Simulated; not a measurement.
# Band structure of 2H-WTe₂ bilayer, 2H (AA') in an electric field

2H-WTe₂ bilayer, 2H (AA'), a = 3.443 Å in the plane. Computed with PBEsol (a plane-wave cutoff of 420 eV and 18 × 18 × 1 k-points). The field stands at right angles to the layer. Each panel has its zero at its own valence-band top.

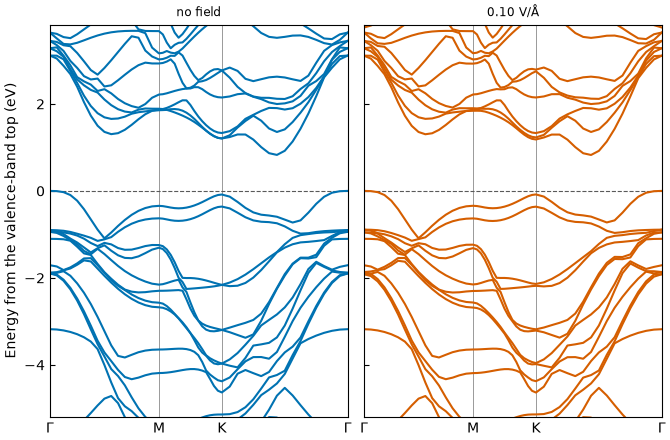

| field | gap on the path (eV) | smallest vertical gap (eV) | valence top | conduction bottom |
| --- | --- | --- | --- | --- |
| no field | 0.83 | 1.29 | Γ | between K and Γ (about 44 % of the way from K) |
| 0.10 V/Å | 0.83 | 1.26 | Γ | between K and Γ (about 44 % of the way from K) |

The gap on this path changes by less than 0.01 eV. Spin–orbit coupling is left out.

Run times and hardware (PBEsol-D3(BJ), Te2W, 6 atoms, k-mesh 18×18×1, cutoff 420 eV), all on 4 threads of Intel Xeon Platinum 8488C (Sapphire Rapids), shared host:

| run | wall time |
| --- | --- |
| SCF, bands and DOS | 28 s |
| SCF and bands | 19 s |
